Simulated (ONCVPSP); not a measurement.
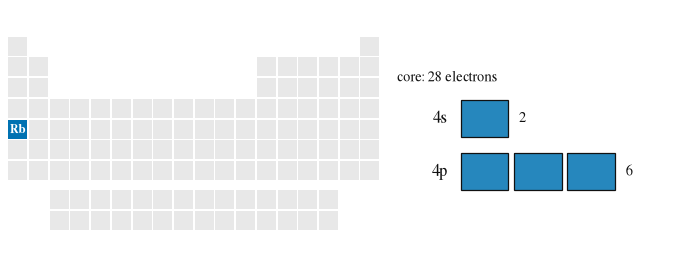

*Left, the place of rubidium in the periodic table; right, the valence shells of the reference configuration: a box for each of the 2l + 1 orbitals, shaded by the share of the shell that is filled, with the electron count at the right.*

**Pseudopotential generation: Rb (part 1 of 2)**

Rubidium (Rb, Z = 37), core [Ar] 3d10, reference valence 4s2 4p6 (an ion of charge +1), valence charge 9. Computed at this level: ONCV potential, PBE, fully relativistic, made with ONCVPSP 4.0.1.

Input file:
```
# ATOM AND REFERENCE CONFIGURATION
# atsym  z   nc   nv     iexc    psfile
  Rb 37.00    6    2        4      upf
#
#   n    l    f
    1    0    2.00
    2    0    2.00
    2    1    6.00
    3    0    2.00
    3    1    6.00
    3    2   10.00
    4    0    2.00
    4    1    6.00
#
# PSEUDOPOTENTIAL AND OPTIMIZATION
# lmax
    2
#
#   l,   rc,      ep,       ncon, nbas, qcut
    0    1.75    0.00    3    6    5.60
    1    2.35    0.00    3    6    4.60
    2    2.40    0.11    3    6    3.40
#
# LOCAL POTENTIAL
# lloc, lpopt,  rc(5),   dvloc0
    4    5    1.15    0.00
#
# VANDERBILT-KLEINMAN-BYLANDER PROJECTORs
# l, nproj, debl
    0    2    1.00
    1    3    1.40
    2    3    2.90
#
# MODEL CORE CHARGE
# icmod, fcfact, rcfact
    0    0.00    0.00
#
# LOG DERIVATIVE ANALYSIS
# epsh1, epsh2, depsh
   -3.00    5.00    0.02
#
# OUTPUT GRID
# rlmax, drl
    6.00    0.01
#
# TEST CONFIGURATIONS
# ncnf
    4
# nvcnf
#   n    l    f
    3
    4    0    2.00
    4    1    6.00
    5    0    1.00
#
    3
    4    0    2.00
    4    1    6.00
    5    0    0.50
#
    3
    4    0    2.00
    4    1    6.00
    5    1    1.00
#
    3
    4    0    2.00
    4    1    6.00
    4    2    1.00
#
```

Launched with:
```bash
oncvpspr.x < Rb.dat > Rb.out
```

Log (extracts):
```
ONCVPSP  (Optimized Norm-Conservinng Vanderbilt PSeudopotential)
relativistic version 4.0.1

#   n    l    f        energy (Ha)
    1    0    2.00    -5.5248246D+02
    2    0    2.00    -7.3974073D+01
    2    1    6.00    -6.4877817D+01    -6.7111589D+01
    3    0    2.00    -1.1158534D+01
    3    1    6.00    -8.3646894D+00    -8.7002310D+00
    3    2   10.00    -4.0079881D+00    -4.0649496D+00
    4    0    2.00    -1.3824290D+00
    4    1    6.00    -7.8498163D-01    -8.1757797D-01

Reference configufation results
  iterations    22
  all-electron total energy (Ha)   -2.98130006D+03

Begin loop to  construct optimized pseudo wave functions
and semi-local pseudopoentials for all angular momenta

WARNING wellstate: negative energy specified for n= 5 l=  0
WARNING scattering state with energy  0.25000000
WARNING will be used for the first projector

   Wellstate for l =  0  n =  6 kap= -1
     eigenvalue =   0.2500
     asymptotic potential =   0.7500
     half-point radius =  7.2791

Calculating optimized projector #   1

 for l=   0

    Fraction of norm inside rc  0.749629
    Optimizing pswf for qcut=   5.59 a_B^-1,  ecut=  15.65 Ha
    Residual kinetic energy error=  5.57D-05 Ha

    Energy error per electron        Cutoff
         Ha          eV             Ha
         0.01000     0.27211        9.28
         0.00100     0.02721       12.42
         0.00010     0.00272       14.86
         0.00001     0.00027       34.68

Calculating optimized projector #   2

 for l=   0

    Fraction of norm inside rc  0.042880
    Optimizing pswf for qcut=   5.59 a_B^-1,  ecut=  15.65 Ha
    Residual kinetic energy error=  2.75D-05 Ha

    Energy error per electron        Cutoff
         Ha          eV             Ha
         0.01000     0.27211        7.06
         0.00100     0.02721       11.20
         0.00010     0.00272       14.11
         0.00001     0.00027       21.17

   Wellstate for l =  1  n =  6 kap= -2
     eigenvalue =   0.6150
     asymptotic potential =   1.1150
     half-point radius =  5.7856

   Wellstate for l =  1  n =  7 kap= -2
     eigenvalue =   2.0150
     asymptotic potential =   2.5150
     half-point radius =  4.8484

Calculating optimized projector #   1

 for l=   1

    Fraction of norm inside rc  0.842570
    Optimizing pswf for qcut=   4.61 a_B^-1,  ecut=  10.62 Ha
    Residual kinetic energy error=  6.15D-07 Ha

    Energy error per electron        Cutoff
         Ha          eV             Ha
         0.01000     0.27211        4.89
         0.00100     0.02721        6.65
         0.00010     0.00272        8.10
         0.00001     0.00027        9.20

Calculating optimized projector #   2

 for l=   1

    Fraction of norm inside rc  0.098617
    Optimizing pswf for qcut=   4.61 a_B^-1,  ecut=  10.62 Ha
    Residual kinetic energy error=  5.68D-06 Ha

    Energy error per electron        Cutoff
         Ha          eV             Ha
         0.01000     0.27211        4.59
         0.00100     0.02721        6.35
         0.00010     0.00272        7.65
         0.00001     0.00027        9.59

Calculating optimized projector #   3

 for l=   1

    Fraction of norm inside rc  0.136520
    Optimizing pswf for qcut=   4.61 a_B^-1,  ecut=  10.62 Ha
    Residual kinetic energy error=  5.17D-05 Ha

    Energy error per electron        Cutoff
         Ha          eV             Ha
         0.01000     0.27211        5.43
         0.00100     0.02721        6.96
         0.00010     0.00272        9.18
         0.00001     0.00027       19.29

   Wellstate for l =  1  n =  6 kap=  1
     eigenvalue =   0.5824

   Wellstate for l =  1  n =  7 kap=  1
     eigenvalue =   2.0072

Calculating optimized projector #   1

 for l=   1

    Fraction of norm inside rc  0.856682
    Optimizing pswf for qcut=   4.61 a_B^-1,  ecut=  10.62 Ha
    Residual kinetic energy error=  1.21D-06 Ha

    Energy error per electron        Cutoff
         Ha          eV             Ha
         0.01000     0.27211        5.11
         0.00100     0.02721        6.90
         0.00010     0.00272        8.35
         0.00001     0.00027        9.52

Calculating optimized projector #   2

 for l=   1

    Fraction of norm inside rc  0.100874
    Optimizing pswf for qcut=   4.61 a_B^-1,  ecut=  10.62 Ha
    Residual kinetic energy error=  3.88D-06 Ha

    Energy error per electron        Cutoff
         Ha          eV             Ha
         0.01000     0.27211        4.77
         0.00100     0.02721        6.57
         0.00010     0.00272        8.02
         0.00001     0.00027        9.50

Calculating optimized projector #   3

 for l=   1

    Fraction of norm inside rc  0.139563
    Optimizing pswf for qcut=   4.61 a_B^-1,  ecut=  10.62 Ha
    Residual kinetic energy error=  3.96D-05 Ha

    Energy error per electron        Cutoff
         Ha          eV             Ha
         0.01000     0.27211        5.62
         0.00100     0.02721        7.32
         0.00010     0.00272        9.30
         0.00001     0.00027       18.82

WARNING wellstate: moderately localized bound state found for n= 4 l=  2
WARNING scattering state with energy  0.05000000
WARNING will be used for the first projector

   Wellstate for l =  2  n =  5 kap= -3
     eigenvalue =   0.0500
     asymptotic potential =   0.5500
     half-point radius = 12.4757

   Wellstate for l =  2  n =  7 kap= -3
     eigenvalue =   2.9500
     asymptotic potential =   3.4500
     half-point radius =  4.4830

   Wellstate for l =  2  n =  8 kap= -3
     eigenvalue =   5.8500
     asymptotic potential =   6.3500
     half-point radius =  3.9870

Calculating optimized projector #   1

 for l=   2

    Fraction of norm inside rc  0.141677
    Optimizing pswf for qcut=   3.39 a_B^-1,  ecut=   5.76 Ha
    Residual kinetic energy error=  1.68D-03 Ha

    Energy error per electron        Cutoff
         Ha          eV             Ha
         0.01000     0.27211        4.09
         0.00100     0.02721        6.54
         0.00010     0.00272       21.06
         0.00001     0.00027       34.16

Calculating optimized projector #   2

 for l=   2

    Fraction of norm inside rc  0.160005
    Optimizing pswf for qcut=   3.39 a_B^-1,  ecut=   5.76 Ha
    Residual kinetic energy error=  1.78D-01 Ha

    Energy error per electron        Cutoff
         Ha          eV             Ha
         0.01000     0.27211        8.96
         0.00100     0.02721       26.54
         0.00010     0.00272       34.24
         0.00001     0.00027       58.02

Calculating optimized projector #   3

 for l=   2

    Fraction of norm inside rc  0.125787
    Optimizing pswf for qcut=   3.39 a_B^-1,  ecut=   5.76 Ha
    Residual kinetic energy error=  1.48D+00 Ha

    Energy error per electron        Cutoff
         Ha          eV             Ha
         0.01000     0.27211       11.39
         0.00100     0.02721       19.92
         0.00010     0.00272       43.71
         0.00001     0.00027       77.58

   Wellstate for l =  2  n =  4 kap=  2
     eigenvalue =   0.1100

   Wellstate for l =  2  n =  7 kap=  2
     eigenvalue =   2.7677

   Wellstate for l =  2  n =  8 kap=  2
     eigenvalue =   5.8474

Calculating optimized projector #   1

 for l=   2

    Fraction of norm inside rc  0.294268
    Optimizing pswf for qcut=   3.39 a_B^-1,  ecut=   5.76 Ha
    Residual kinetic energy error=  2.42D-03 Ha

    Energy error per electron        Cutoff
         Ha          eV             Ha
         0.01000     0.27211        4.51
         0.00100     0.02721        7.57
         0.00010     0.00272       22.12
         0.00001     0.00027       41.03

Calculating optimized projector #   2

 for l=   2

    Fraction of norm inside rc  0.160889
    Optimizing pswf for qcut=   3.39 a_B^-1,  ecut=   5.76 Ha
    Residual kinetic energy error=  1.84D-01 Ha

    Energy error per electron        Cutoff
         Ha          eV             Ha
         0.01000     0.27211        9.16
         0.00100     0.02721       27.27
         0.00010     0.00272       35.47
         0.00001     0.00027       61.73

Calculating optimized projector #   3

 for l=   2

    Fraction of norm inside rc  0.126320
    Optimizing pswf for qcut=   3.39 a_B^-1,  ecut=   5.76 Ha
    Residual kinetic energy error=  1.49D+00 Ha

    Energy error per electron        Cutoff
         Ha          eV             Ha
         0.01000     0.27211       11.43
         0.00100     0.02721       20.24
         0.00010     0.00272       43.88
         0.00001     0.00027       83.74

Construct Vanderbilt / Kleinmman-Bylander projectors

B matrix Hermiticity error, ll=  0  kap= -1
   1   2   -9.5680D-05

  Orthonormal projector coefficients  9.7603E+00  1.1618E+00

B matrix Hermiticity error, ll=  1  kap= -2
   1   2   -7.8921D-05
   1   3    1.4739D-04
   2   3    5.1168D-05

  Orthonormal projector coefficients  6.1748E+00  1.1099E+00  1.5909E-01

B matrix Hermiticity error, ll=  1  kap=  1
   1   2   -8.1698D-05
   1   3    1.5207D-04
   2   3    5.2025D-05

  Orthonormal projector coefficients  6.0912E+00  1.0657E+00  1.4236E-01

B matrix Hermiticity error, ll=  2  kap= -3
   1   2   -4.9051D-05
   1   3    5.0217D-05
   2   3    1.6049D-04

  Orthonormal projector coefficients  3.2587E+00 -2.4647E+00 -1.6376E+00

B matrix Hermiticity error, ll=  2  kap=  2
   1   2    6.2226D-05
   1   3   -5.9118D-05
   2   3    1.6111D-04

  Orthonormal projector coefficients  3.2063E+00 -2.5376E+00 -1.7361E+00

 Orthonormal scalar projector coefficients, l =  1
  6.1463E+00  1.0950E+00  1.5347E-01  8.1080E-04  4.8775E-05  2.8639E-07

 Orthonormal spin-orbit projector coefficients, l =  1
  1.1079E-01 -7.1954E-02  4.6890E-02  1.2274E-02 -1.6210E-03 -1.2583E-05

 Orthonormal scalar projector coefficients, l =  2
  3.2377E+00 -2.4936E+00 -1.6767E+00 -4.1569E-04 -1.1794E-04  2.5070E-05

 Orthonormal spin-orbit projector coefficients, l =  2
  4.9107E-02  4.2475E-02  1.8363E-02 -1.3855E-02 -4.5107E-03 -2.0595E-03

Pseudoatom total energy  -24.076941

Diagnostic tests using Vanderbilt-Kleinman-Bylander pseudopotentials
  relativistic with J = L +/- 1/2 projectors

   l  kap   rcore       rmatch      e in        delta e    norm test   slope test

   0  -1   1.7522430   1.8054449  -1.3824290   0.0000172   1.0000814   1.0001126
   0  -1   1.7522430   1.8054449   0.2500000  -0.0000037   1.0002540   1.0002540

   1  -2   2.3631613   2.4349120  -0.7849816  -0.0000003   1.0000670   1.0000752
   1   1   2.3631613   2.4349120  -0.8175780  -0.0000009   1.0000696   1.0000696
   1  -2   2.3631613   2.4349120   0.6150184   0.0000307   1.0001336   1.0001336
   1   1   2.3631613   2.4349120   0.6072499   0.0000324   1.0001333   1.0001333
   1  -2   2.3631613   2.4349120   2.0150184   0.0000464   1.0001868   1.0001868
   1   1   2.3631613   2.4349120   2.0053488   0.0000433   1.0001881   1.0001881

   2  -3   2.4059540   2.4790040   0.0500000  -0.0000914   1.0000001   1.0000001
   2   2   2.4059540   2.4790040  -0.1323190  -0.0000925   1.0000068   1.0000068
   2  -3   2.4059540   2.4790040   2.9500000  -0.0001209   1.0002642   1.0002642
   2   2   2.4059540   2.4790040   2.9474132  -0.0001530   1.0002651   1.0002651
   2  -3   2.4059540   2.4790040   5.8500000   0.0002918   1.0001224   1.0001224
   2   2   2.4059540   2.4790040   5.8469529   0.0003113   1.0001231   1.0001231

Diagnostic tests using Vanderbilt-Kleinman-Bylander pseudopotentials
  relativistic with scalar and spin-orbit non-local projectors

   l  kap   rcore       rmatch      e in        delta e    norm test   slope test

   0  -1   1.7522430   1.8054449  -1.3824290   0.0000172   1.0000814   1.0001126
   0  -1   1.7522430   1.8054449   0.2500000  -0.0000037   1.0002540   1.0002540

   1  -2   2.3631613   2.4349120  -0.7849816  -0.0000194   1.0000816   1.0000635
   1   1   2.3631613   2.4349120  -0.8175780  -0.0000229   1.0000829   1.0000550
   1  -2   2.3631613   2.4349120   0.6150184   0.0000190   1.0001229   1.0001229
   1   1   2.3631613   2.4349120   0.6072499   0.0000220   1.0001248   1.0001248
   1  -2   2.3631613   2.4349120   2.0150184   0.0000457   1.0001893   1.0001893
   1   1   2.3631613   2.4349120   2.0053488   0.0000382   1.0001921   1.0001921

   2  -3   2.4059540   2.4790040   0.0500000  -0.0000300   0.9999915   0.9999915
   2   2   2.4059540   2.4790040  -0.1323190  -0.0000339   0.9999988   0.9999988
   2  -3   2.4059540   2.4790040   2.9500000  -0.0000931   1.0002729   1.0002729
   2   2   2.4059540   2.4790040   2.9474132  -0.0001257   1.0002737   1.0002737
   2  -3   2.4059540   2.4790040   5.8500000   0.0002922   1.0001194   1.0001194
   2   2   2.4059540   2.4790040   5.8469529   0.0003119   1.0001200   1.0001200

Ghost test for J = L + 1/2

 Testing for bound ghosts
   n   l    E NL Schr. Eq   E Basis Diag.   E Cutoff

   1   0       -1.382412       -1.382364     41.29

   2   1       -0.784982       -0.784965     39.97

   3   2       -0.137160       -0.123979     44.35

 Testing for highly-localized positive-energy ghosts
       l    <radius>/rc     E Basis Diag.   E Cutoff

       0        0.431782        3.716734     41.29  WARNING - GHOST(+)

Ghost test for J = L - 1/2

 Testing for bound ghosts
   n   l    E NL Schr. Eq   E Basis Diag.   E Cutoff

   1   0       -1.382412       -1.382364     41.29
```

(Continued in part 2.) Outcome of the run: generated.

Timing: the ONCVPSP run behind this took 6.9 s (wall time) on one thread (processor not recorded).
